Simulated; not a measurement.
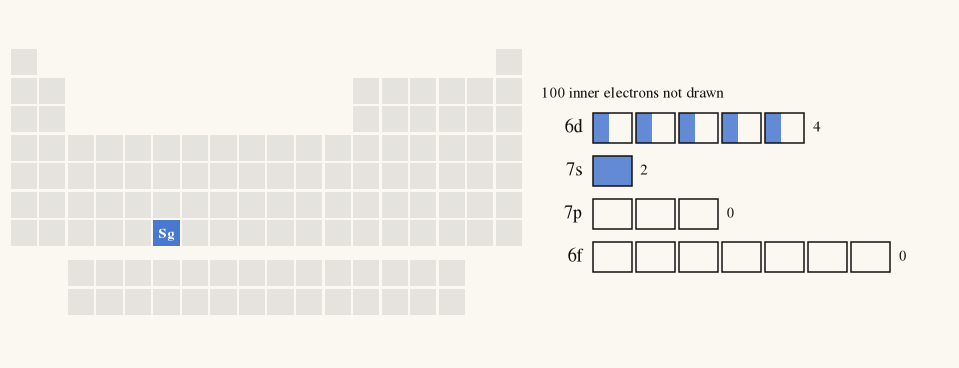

Figure 1. Left, the place of seaborgium in the periodic table; right, the outer shells as the input fills them: a box for each of the 2l + 1 orbitals, shaded by the share of the shell that is filled, with the electron count at the right.

**Atomic calculation, with input and output: Sg**

System: atomic seaborgium (Sg) in the configuration [Rn] 5f14 6d4 7s2 (6d3/2: 4). The nucleus has an rms radius of 5.0597 fm.
Method: Dirac Kohn-Sham, exchange-only LDA, spin-unpolarised, spherical densities, finite nucleus (the in-house radial solver).

## Summary

- outcome: converged
- total energy: −40729.7996 hartree
- kinetic energy: 55045.8057 hartree
- electron–nucleus energy: −109984.2330 hartree
- Hartree energy: 14806.3262 hartree
- exchange–correlation energy: −597.698631 hartree
- radius at density 0.001 e/bohr³: 4.84 bohr
- SCF iterations: 15
- hardware: 1 thread of Arm Neoverse V2, 108 GiB of memory available, shared host

## Remarks

The nucleus was changed on purpose (rms radius × 0.848), so it needn't be that of the element.

## Input
```
Z 106
configuration [Rn] 5f14 6d4 7s2 7p0 6f0
relativity Dirac
functional lda,
spin unpolarised
j_filling energy
nucleus finite rms 5.0597 fm
c 137.035999084
```

Energies in input and log are in hartree, lengths in bohr (the nuclear radius in fm).

Launched within a batch (the task file carries these settings):
```bash
python <driver script> task.json out
```

## Output
```
1s1/2   1   2.0000       -6069.04761707
2s1/2   1   2.0000       -1200.84016478
2p1/2   1   2.0000       -1166.01486304
2p3/2   1   4.0000        -873.23867162
3s1/2   1   2.0000        -316.28320649
3p1/2   1   2.0000        -299.79033723
3p3/2   1   4.0000        -229.90298207
3d3/2   1   4.0000        -204.27226857
3d5/2   1   6.0000        -191.53076405
4s1/2   1   2.0000         -87.10604247
4p1/2   1   2.0000         -79.25400828
4p3/2   1   4.0000         -59.78663744
4d3/2   1   4.0000         -47.54870158
4d5/2   1   6.0000         -44.23249886
4f5/2   1   6.0000         -28.10497568
4f7/2   1   8.0000         -27.15315913
5s1/2   1   2.0000         -21.05510889
5p1/2   1   2.0000         -17.67377926
5p3/2   1   4.0000         -12.33499425
5d3/2   1   4.0000          -7.42164913
5d5/2   1   6.0000          -6.64717019
5f5/2   1   6.0000          -1.06071011
5f7/2   1   8.0000          -0.92486135
6s1/2   1   2.0000          -3.22749219
6p1/2   1   2.0000          -2.13497588
6p3/2   1   4.0000          -1.21648433
6d3/2   1   4.0000          -0.11467253
6d5/2   1   0.0000          -0.06752284
7s1/2   1   2.0000          -0.21097631
7p1/2   1   0.0000          -0.05209165
7p3/2   1   0.0000          -0.01262598
6f5/2   1   0.0000           0.00027128
6f7/2   1   0.0000           0.00027128
Etot -40729.79963493036
Ekin 55045.80570429573
Encl -109984.23295203244
Eh 14806.326243328476
Exc -597.6986305221224
err 1.3284951140231278e-08
it 15
```

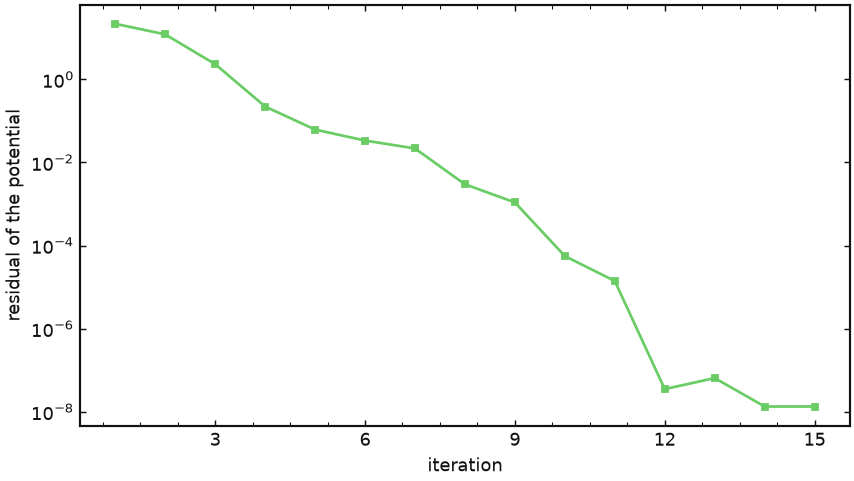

Figure 2. Convergence: residual of the potential against the iteration. The residual falls almost steadily, with no more than small rises or pauses. It goes from 22 to 1.3×10⁻⁸ in 15 steps.

## Slater integrals of the outer shells (hartree)

```csv
integral,value
"F0(6d3/2,6d3/2)",0.3952
"F2(6d3/2,6d3/2)",0.1998
"F4(6d3/2,6d3/2)",0.1300
"F0(6d3/2,7s1/2)",0.3283
"G2(6d3/2,7s1/2)",0.1228
"F0(6d3/2,5f7/2)",0.5118
"F2(6d3/2,5f7/2)",0.1440
"F4(6d3/2,5f7/2)",0.0714
```

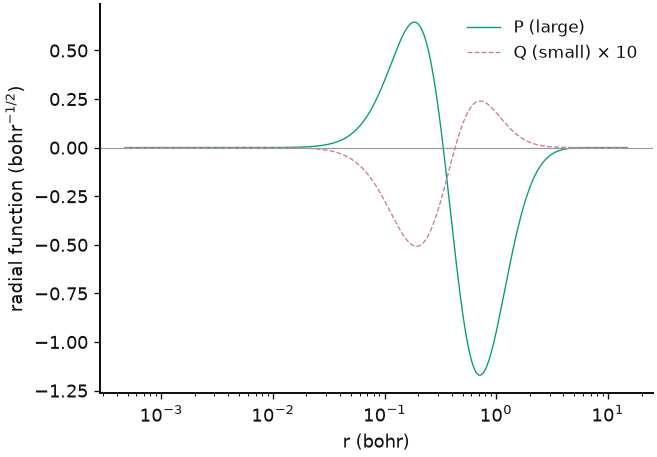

Figure 3. The large and small radial components of the 5f7/2 spinor. The spinor has κ = −4: the large component has l = 3 and 1 radial node (r = 0.335 bohr), the small one has l = 4. The small component carries 0.076 % of the norm; ⟨r⟩ = 0.880 bohr and the eigenvalue is −25.2 eV.

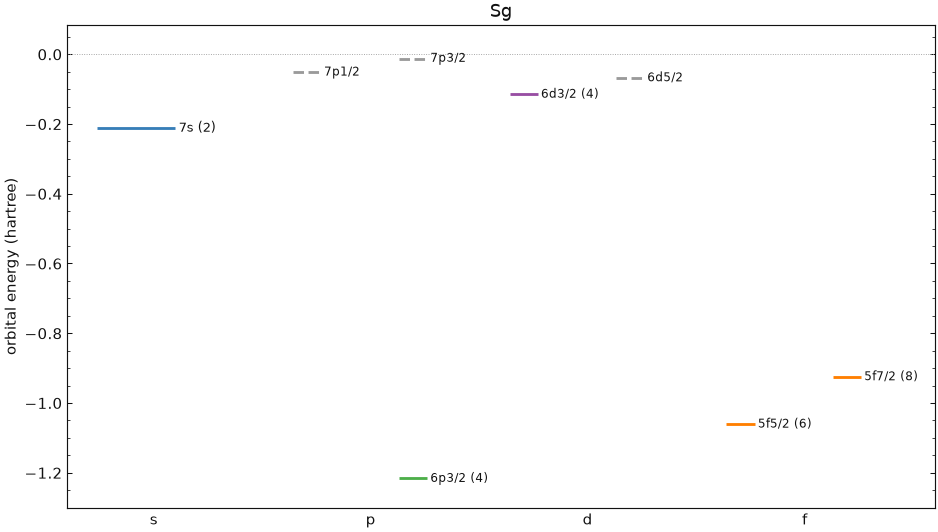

Figure 4. The outer levels are drawn by angular momentum (occupations in brackets, the lower j at the left of each column, empty levels dashed). The highest occupied level is 6d3/2 at −0.115 hartree. The highest 4 occupied levels, from the top down, are 6d3/2 (−0.115 hartree), 7s (−0.211 hartree), 5f7/2 (−0.925 hartree), 5f5/2 (−1.06 hartree). The lowest empty level drawn is 6d5/2 at −0.0675 hartree. Spin-orbit splittings: 7p 0.0395 hartree, 6d 0.0471 hartree, 5f 0.136 hartree.

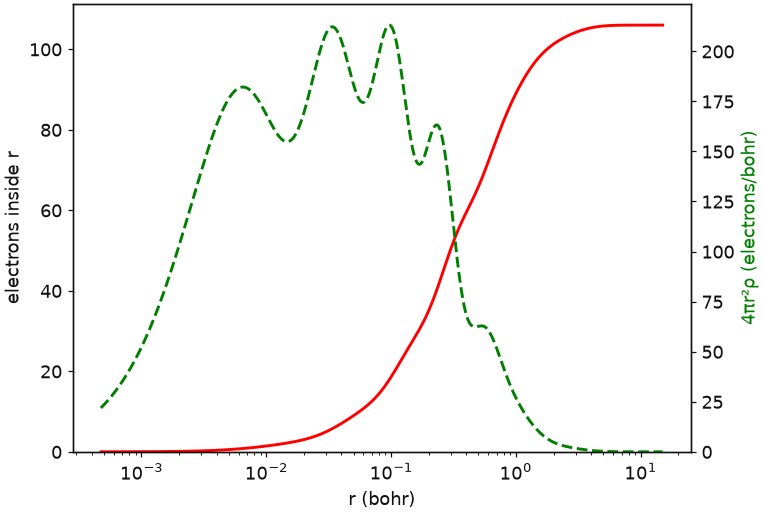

Figure 5. The number of electrons inside radius r (solid) and the radial density 4πr²ρ (dashed). The count levels off at 106 electrons. Half of them lie within 0.323 bohr, 90 % within 1.31 bohr and 99 % within 3.54 bohr. The radial density has minima at 0.0146, 0.0594, 0.168 and 0.468 bohr, where the count stands at 2.2, 10.7, 30.4 and 63.9; these part the shells that the density resolves.

The run behind this took 0.21 s (wall time) on one thread of Arm Neoverse V2. The machine was shared with other jobs.
